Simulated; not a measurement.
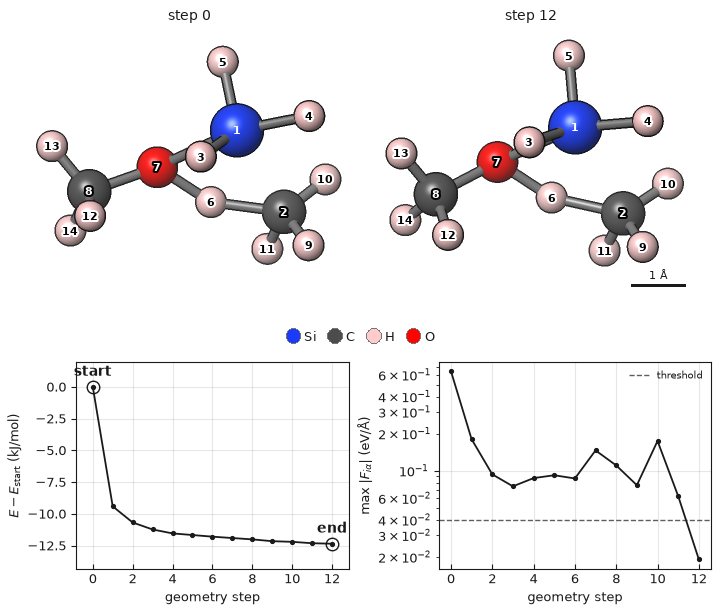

First and last geometry of a constrained relaxation of C₂H₁₀OSi, with the history of the run. A ball-and-stick model, seen from a free direction.

The reaction that was planned forms Si1–O7, C2–H6 and breaks Si1–C2, H6–O7 (atoms numbered from 1 in input order).

These are results of RKS PBE0-D4/def2-SVP, not measurements. Set-up: held fixed: the distance between atoms 1 (Si) and 7 (O), the distance between atoms 2 (C) and 6 (H), the distance between atoms 1 (Si) and 2 (C), the distance between atoms 6 (H) and 7 (O), counting from 1; force threshold 0.04 eV/Å; at most 150 steps.

Q: Read the history and describe the run.

A: It converged. Over 12 geometry steps the energy falls by 12.4 kJ/mol. The largest force component left free by the constraints goes from 0.64 to 0.019 eV/Å. H12 moves most after the best rigid fit: 0.52 Å. Largest moves by element: H 0.52 Å, O 0.18 Å, C 0.12 Å, Si 0.11 Å. Near-neighbour distances that change, for instance: Si1–H5 1.457 → 1.493 Å, Si1–H3 1.465 → 1.502 Å, Si1–H4 1.490 → 1.517 Å, C2–H10 1.085 → 1.099 Å. Bond angles that change, for instance: H6–O7–C8 128.9° → 119.5°, Si1–O7–C8 131.4° → 122.3°, H3–Si1–H5 124.7° → 117.8°. Among other motions, groups turn about O7–C8 by about 25°.

| step | E − E(0), kJ/mol | largest force component, eV/Å |
| --- | --- | --- |
| 0 | 0.00 | 0.6433 |
| 1 | -9.41 | 0.1804 |
| 2 | -10.68 | 0.0936 |
| 3 | -11.23 | 0.0748 |
| 4 | -11.54 | 0.0872 |
| 5 | -11.67 | 0.0920 |
| 6 | -11.80 | 0.0866 |
| 7 | -11.90 | 0.1463 |
| 8 | -12.01 | 0.1105 |
| 9 | -12.15 | 0.0764 |
| 10 | -12.20 | 0.1745 |
| 11 | -12.31 | 0.0623 |
| 12 | -12.35 | 0.0191 |

Run time: the PBE0-D4/def2-SVP run behind this (14 atoms in its input) needed 13 s on 8 threads of Arm Neoverse V2. Command: `dft run in.yaml --threads 8 --pin off --events-out ev --progress --plain --max-ram 19148MiB`. The host was shared with other jobs. The program was a development build.
